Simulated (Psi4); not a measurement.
# CH2N2 (methanediimine): wB97M-V/def2-TZVP

What is the vertical singlet–triplet gap of CH2N2 (methanediimine) at wB97M-V/def2-TZVP? The job is set up through an ASE script.

Program for the calculation: Psi4 1.11.

2 further runs of the same task are left out: 2 set aside as unsound or not needed.

### Step 1. Starting point

CH2N2 has 5 atoms, charge 0, and is taken as a singlet. As SMILES, `N=C=N`. Geometry: relaxed at PBE0-D4/def2-TZVP.

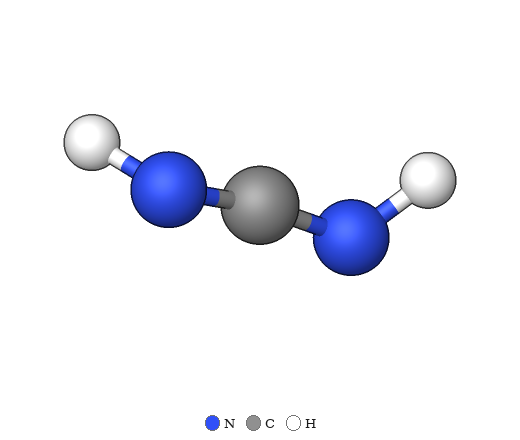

The structure, seen from a chosen angle (nitrogen blue, carbon grey, hydrogen white).

### Step 2. The energy at wB97M-V/def2-TZVP

Contents of ch2n2_ase.py:

```python
import numpy as np
from ase.calculators.psi4 import Psi4
from ase import Atoms

mol = Atoms(['N', 'C', 'N', 'H', 'H'], positions=[
    [-1.223010, -0.197100, -0.034990],
    [-0.008090, -0.139620, -0.075660],
    [1.197320, -0.245880, -0.204970],
    [-1.767940, 0.622550, -0.262140],
    [1.801730, -0.039940, 0.577760],
])
calc = Psi4(atoms=mol, method='wb97m-v', basis='def2-TZVP', memory='2200MB', num_threads=1, charge=0, multiplicity=1, label='psi4-calc')
calc.psi4.set_options({'puream': True, 'e_convergence': 1e-09, 'd_convergence': 1e-08, 'scf_type': 'pk', 'dft_radial_points': 99, 'dft_spherical_points': 590})
mol.calc = calc

print(f'energy: {mol.get_potential_energy():.6f} eV')
```

Command:

```bash
python ch2n2_ase.py
```

psi4-calc.dat (excerpt; [...] marks lines left out):

```text
[...]
  Running in c1 symmetry.
[...]
  Nuclear repulsion =   60.379960303227129
[...]
  Multiplicity = 1
[...]
  Nalpha       = 11
  Nbeta        = 11
[...]
    Number of basis functions: 105
[...]
   @RKS iter   1:  -148.61997190376809   -5.32708e-01   6.35790e-03 DIIS/ADIIS
[...]
   @RKS iter  12:  -148.79450565440737   -4.66116e-12   3.35382e-09 DIIS
[...]
    Orbital Energies [Eh]
    ---------------------
    Doubly Occupied:
       1A    -14.514513     2A    -14.514479     3A    -10.451897
       4A     -1.094573     5A     -1.026456     6A     -0.708673
       7A     -0.660506     8A     -0.530000     9A     -0.521778
      10A     -0.387780    11A     -0.387095
[...]
  @RKS Final Energy:  -148.79450565440737
   => Energetics <=
    Nuclear Repulsion Energy =             60.3799603032271293
    One-Electron Energy =                -319.8686226051950712
    Two-Electron Energy =                 124.8170214248706031
    DFT Exchange-Correlation Energy =     -14.2126254244760517
    Empirical Dispersion Energy =           0.0000000000000000
    VV10 Nonlocal Energy =                  0.0897606471660249
    Total Energy =                       -148.7945056544073736
[...]
 Multipole Moments:
 ------------------------------------------------------------------------------------
     Multipole            Electronic (a.u.)      Nuclear  (a.u.)        Total (a.u.)
 ------------------------------------------------------------------------------------
 L = 1.  Multiply by 2.5417464519 to convert [e a0] to [Debye]
 Dipole X            :         -0.0083409            0.0505563            0.0422154
 Dipole Y            :         -0.1423707            0.8717852            0.7294145
 Dipole Z            :         -0.0771964            0.4722775            0.3950811
 Magnitude           :                                                    0.8306122
[...]
```

On the terminal:

```text
energy: -4048.904732 eV
```

Wall time 93 s (1 thread of AMD EPYC 7R43 (Zen 3), shared host); peak memory 1.2 GiB.

### Step 3. The triplet, same level

Contents of ch2n2.xyz:

```xyz
5
CH2N2
N     -1.223010    -0.197100    -0.034990
C     -0.008090    -0.139620    -0.075660
N      1.197320    -0.245880    -0.204970
H     -1.767940     0.622550    -0.262140
H      1.801730    -0.039940     0.577760
```

Contents of run_ase.py:

```python
import numpy as np
from ase.calculators.psi4 import Psi4
from ase.io import read

a = read('ch2n2.xyz')
calc = Psi4(atoms=a, method='wb97m-v', basis='def2-TZVP', memory='2200MB', num_threads=1, charge=0, multiplicity=3, label='psi4-calc', reference='uks')
calc.psi4.set_options({'puream': True, 'e_convergence': 1e-09, 'd_convergence': 1e-08, 'scf_type': 'pk', 'dft_radial_points': 99, 'dft_spherical_points': 590, 'maxiter': 100})
a.calc = calc

print(f'energy: {a.get_potential_energy():.6f} eV')
```

Command:

```bash
python run_ase.py
```

psi4-calc.dat (excerpt; [...] marks lines left out):

```text
[...]
  Running in c1 symmetry.
[...]
  Nuclear repulsion =   60.379960303227129
[...]
  Multiplicity = 3
[...]
  Nalpha       = 12
  Nbeta        = 10
[...]
    Number of basis functions: 105
[...]
   @UKS iter   1:  -148.44226351062852   -3.55000e-01   5.03924e-03 ADIIS/DIIS
[...]
   @UKS iter  27:  -148.56758367721466   -4.97096e-11   7.46485e-09 DIIS
[...]
   @S^2 Observed:                2.004348651E+00
[...]
    Orbital Energies [Eh]
    ---------------------
    Alpha Occupied:
       1A    -14.547613     2A    -14.547582     3A    -10.381536
       4A     -1.105128     5A     -1.044790     6A     -0.726105
       7A     -0.673450     8A     -0.566294     9A     -0.531202
      10A     -0.461595    11A     -0.415247    12A     -0.158738
    Alpha Virtual:
      13A      0.088868    14A      0.101433    15A      0.141162
      16A      0.203431    17A      0.248798    18A      0.288104
      19A      0.321735    20A      0.389682    21A      0.390543
      22A      0.418954    23A      0.481541    24A      0.493798
      25A      0.507696    26A      0.535762    27A      0.546691
[...]
  @UKS Final Energy:  -148.56758367721466
   => Energetics <=
    Nuclear Repulsion Energy =             60.3799603032271293
    One-Electron Energy =                -319.6114185562330476
    Two-Electron Energy =                 124.8028680996461048
    DFT Exchange-Correlation Energy =     -14.2287164342530499
    Empirical Dispersion Energy =           0.0000000000000000
    VV10 Nonlocal Energy =                  0.0897229103982195
    Total Energy =                       -148.5675836772146567
[...]
 Multipole Moments:
 ------------------------------------------------------------------------------------
     Multipole            Electronic (a.u.)      Nuclear  (a.u.)        Total (a.u.)
 ------------------------------------------------------------------------------------
 L = 1.  Multiply by 2.5417464519 to convert [e a0] to [Debye]
 Dipole X            :         -0.0278994            0.0505563            0.0226569
 Dipole Y            :         -0.4926588            0.8717852            0.3791264
 Dipole Z            :         -0.2661362            0.4722775            0.2061413
 Magnitude           :                                                    0.4321393
[...]
```

Standard output:

```text
energy: -4042.729870 eV
```

Run time: 4 min. Hardware: 1 thread of AMD EPYC 7R43 (Zen 3), shared host; peak memory 1.2 GiB.

### Step 4. What came out

At wB97M-V/def2-TZVP:

| quantity | value |
| --- | --- |
| singlet: total energy | -148.79451 Eh |
| singlet: dipole moment | 2.11 D |
| singlet: HOMO energy | -10.53 eV |
| singlet: LUMO energy | 2.31 eV |
| singlet: HOMO–LUMO gap | 12.84 eV |
| triplet: total energy | -148.56758 Eh |
| triplet: dipole moment | 1.10 D |
| triplet: HOMO energy (highest over α and β) | -4.32 eV |
| triplet: LUMO energy (lowest over α and β) | -3.04 eV |
| triplet: ⟨S²⟩ | 2.004 |
| vertical energy of the triplet above the singlet | 6.175 eV |

What this shows: At this shape the triplet lies 6.17 eV (142 kcal/mol) above the singlet.
